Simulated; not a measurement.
**Run report: PtS₂, single-point calculation**

PtS₂ (3 atoms in the cell), computed with DFT, PBE, plane waves, PAW, no spin polarisation.

The structure was built on a prototype by a generator. Some settings of this run were made unusual or wrong on purpose. The geometry comes from this level: r2SCAN. Figures and captions count atoms from 1; the log counts them from 0 in places.

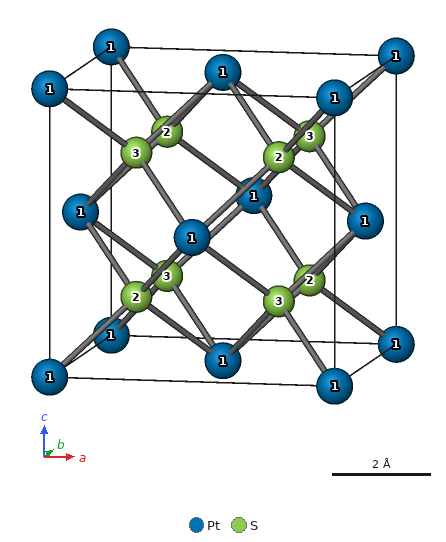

*The structure (ball-and-stick view of the cell 4 times as large as that of the calculation, set on its symmetry axes, seen slightly off an axis; atoms are numbered from 1 in the order of the input). An atom can appear more than once, as a periodic image.*

Near neighbours in the periodic cell (some may lie outside the picture): Pt has 8 S at 2.58 Å; S has 4 Pt at 2.58 Å.

### Input
```yaml
crystal:
  lattice:
    - [0.0, 2.9757935506, 2.9757935506]
    - [2.9757935506, 0.0, 2.9757935506]
    - [2.9757935506, 2.9757935506, 0.0]
  atoms:
    - { symbol: Pt, position: [0.0, 0.0, 0.0] }
    - { symbol: S, position: [0.25, 0.25, 0.25] }
    - { symbol: S, position: [0.75, 0.75, 0.75] }
kpoints:
  mp_grid: { grid: [6, 6, 6] }
hamiltonian:
  xc: pbe
scf:
  occupations: { method: fermi_dirac, width: 0.02 }
  n_extra_bands: 4
  max_iter: 70
output:
  forces: true
  stress: true
  eigenvalues: true
total_charge: -0.05
```

Run on 4 threads of Arm Neoverse N1, 112 GiB of memory available, shared host.

Run as:
```bash
dft run input.yaml --threads 4 --pin off --max-ram 3686MiB --backend cpu --events-out ev --progress --plain --runs-dir out
```

### The program's output
```
scf.n_extra_bands = 4 over 16 filled bands (N_el = 30.1): the run solves 20 bands
Engine: dft, aarch64-unknown-linux-gnu
Pseudopotentials: kind: paw
Pseudopotential: Pt, paw, valence charge 18, recommended cutoff 420 eV (normal), Pt.paw
Pseudopotential: S, paw, valence charge 6, recommended cutoff 420 eV (normal), S.paw
Functional definition: PBE
  parameter kappa = 0.804
  parameter beta = 0.06672455060314922
  exchange = pbe_x(kappa = kappa, mu = beta*pi^2/3)
  correlation = pbe_c(beta = beta)
Crystal: 3 atoms, lattice volume = 52.703 Å³
Basis set: ecut = 420 eV, 965 PW (Γ), exchange–correlation on 60×60×60 points (8 copies of the dense FFT grid, shifted against one another)
Bands: 20, of which v1, the nominal top of the filled ones, is band 15 counted from 1 (14 counted from 0)
Symmetry: 48 space group operations
Space group: Fm-3m (ITA 225), of the structure as read, at distance tolerance 3.7e-5 Å
k-points: 16 of 216
Non-local potential: Pt, projectors of the file, l = 0: 3, l = 1: 2, l = 2: 2, l = 3: 1
Non-local potential: S, projectors of the file, l = 0: 2, l = 1: 2, l = 2: 2
PAW form: soft (Blöchl's): semilocal exchange-correlation on the pseudo side does not see the compensation charge
PAW one-centre angular grid: Pt, 590 points (default); XC on 64 Gauss nodes
PAW one-centre angular grid: S, 110 points (default); XC on 64 Gauss nodes
Initial density: superposition of atomic densities (neutral atoms scaled as one to the charged cell's electrons: chi_scale 0, normalization atom), corrected by the library's trained network
Initial wavefunctions: pseudopotential atomic-orbital guess
Functional: x = pbe(κ = 0.804, μ = 0.2195149727645171), c = pbe(β = 0.06672455060314922)
SCF iter   1: F=—  HF=-14325.779876 eV  |F-HF|=—  |Δ(HF+E_count)|=         —  Δρ=1.44e-2  dr2=1.44e-1  ethr=1.77e-3  ⟨swp⟩=5.8  Hψ=1597  notcnv=0
preconditioner: auto → LDOS  [insulator: Δε(μ)=0.061 eV  Ē_g=9.691 eV  σ=0.020 eV  W_gap=0.62  n_scr=14 (ndim 8)  ℏωp=24.0 eV  f_vac=0.032  D(μ)=2.42/eV (n_scr^D=14)  ε∞_Penn≈7.1  β→1.0]
SCF iter   2: F=—  HF=-14325.756017 eV  |F-HF|=—  |Δ(HF+E_count)|=   2.39e-2  Δρ=3.79e-3  dr2=5.12e-3  ethr=4.79e-4  ⟨swp⟩=2.4  Hψ=649  notcnv=0  defer=2
SCF iter   3: F=—  HF=-14325.755110 eV  |F-HF|=—  |Δ(HF+E_count)|=   9.07e-4  Δρ=1.66e-3  dr2=1.59e-3  ethr=1.70e-5  ⟨swp⟩=2.0  Hψ=634  notcnv=0  defer=3
SCF iter   4: F=—  HF=-14325.754812 eV  |F-HF|=—  |Δ(HF+E_count)|=   2.98e-4  Δρ=3.27e-4  dr2=6.24e-5  ethr=5.29e-6  ⟨swp⟩=2.4  Hψ=480  notcnv=0  defer=3
SCF iter   5: F=—  HF=-14325.754790 eV  |F-HF|=—  |Δ(HF+E_count)|=   2.18e-5  Δρ=3.72e-5  dr2=8.99e-7  ethr=2.08e-7  ⟨swp⟩=2.8  Hψ=526  notcnv=0  defer=3
SCF iter   6: F=-14325.754790 eV  HF=-14325.754790 eV  |F-HF|=3.81e-9  |Δ(HF+E_count)|=   5.62e-8  Δρ=3.31e-6  dr2=5.83e-9  ethr=3.33e-10  ⟨swp⟩=6.8  Hψ=1443  notcnv=0
SCF 1 converged in 6 iterations: F = -14325.754790 eV  dr2 = 5.83e-9
  greatest PAW one-centre occupation: 1.000 electrons in one spin orbital (limit 2), on the Pt atom at site 0 (counted from 0), in its partial waves of l = 0
SCF converged after 6 iterations
Free energy (F): -14325.754790 eV
Harris-Foulkes:  -14325.754790 eV  (|F-HF|=3.81e-9)
Internal energy: -14325.751093 eV  (E = F + TS)
E sigma→0 (E₀):  -14325.752942 eV
Entropy (-TS):   -0.003696 eV (-1.232 meV/atom)
Fermi energy:    12.554895 eV
--- Per-component energies (eV) ---
  E_band       = -282.034082
  E_kinetic    = 847.114625
  E_local      = -2610.882439  (includes V_loc(G=0)·N_el)
  E_nonlocal   = 258.920449
  E_hartree    = 998.238232
  E_xc         = -454.728783
  E_vxc        = -476.102842  (∫ρ·V_xc dr)
  E_paw        = -10654.006817  (= ΣΔE_a)
  E_vpaw       = -297.564435  (= ΣTr[D̂ρ^β])
  E_aug_tail   = 0.000207  (compensation charges beyond the density's cutoff)
  E_ewald      = -2710.406567
  E_smearing   = -0.003696  (= −TS)
  E_closure    = 0.000000  (closes the sum)
  E_deformation_potential = -0.853374  (in the stress; not in F)
  Σ components = -14325.754790   (vs F -14325.754790, Δ=0.00e0)
--- Forces (eV/Å), atoms counted from 1 ---
  atom   1  Pt    -0.00000000     0.00000000     0.00000000
  atom   2  S      0.00000000    -0.00000000     0.00000000
  atom   3  S      0.00000000    -0.00000000    -0.00000000
  max |Σ_I F_I| component: 2.22e-16 eV/Å
--- Stress (GPa, compression-positive) ---
        1.823459       0.000000       0.000000
       -0.000000       1.823459      -0.000000
        0.000000       0.000000       1.823459
  P = ⅓ Tr σ = 1.8235 GPa (18.235 kbar)
--- Band table (eV; the first three rows and the last of 16) ---
  k-point 0: bands = ["-87.1292", "-41.3356", "-41.3356", "-41.3356", "-3.6839", "0.8374", "5.2052", "5.2052", "5.2052", "8.3645", "8.3645", "10.9887", "10.9887", "10.9887", "12.9260", "12.9260", "12.9260", "15.4138", "16.0569", "16.0569"]
  k-point 1: bands = ["-87.1292", "-41.3363", "-41.3357", "-41.3357", "-3.4195", "0.3131", "5.3725", "5.3725", "6.0305", "8.1783", "8.1783", "9.5259", "10.6803", "10.6803", "12.1510", "12.7820", "12.7820", "15.8227", "16.9014", "16.9014"]
  k-point 2: bands = ["-87.1292", "-41.3377", "-41.3360", "-41.3360", "-2.7060", "-0.6491", "5.7379", "5.7379", "7.5444", "7.6520", "8.0487", "8.0487", "9.6531", "9.6531", "10.9931", "12.8740", "12.8740", "16.6153", "18.7289", "18.7289"]
  k-point 15: bands = ["-87.1292", "-41.3379", "-41.3371", "-41.3367", "-1.6299", "-1.2088", "4.2508", "5.6049", "6.9207", "7.3931", "7.5299", "8.7526", "9.3343", "10.5172", "12.1492", "12.3141", "14.0071", "15.4750", "18.7680", "19.9356"]
```

### Outcome

```json
{"quantity": "outcome", "value": "converged"}
{"quantity": "space group (tolerance 0.01 Å)", "value": "Fm-3m (225)"}
{"quantity": "electrons treated", "value": "30.050"}
{"quantity": "free energy", "value": "−14325.7548 eV"}
{"quantity": "Fermi energy", "value": "12.555 eV"}
{"quantity": "pressure", "value": "1.82 GPa"}
{"quantity": "largest force (length of the vector)", "value": "under 0.001 eV/Å"}
{"quantity": "wall time", "value": "0.93 s (CPU time 2.2 s)"}
{"quantity": "peak memory", "value": "0.32 GiB"}
```

### Diagnosis

Some settings of this run were drawn to be unusual or wrong. It converged; results that depend on the unusual settings are not reference values. The cell is charged and computed with a neutralising background, so its energy and pressure depend on the cell and aren't those of a real crystal.
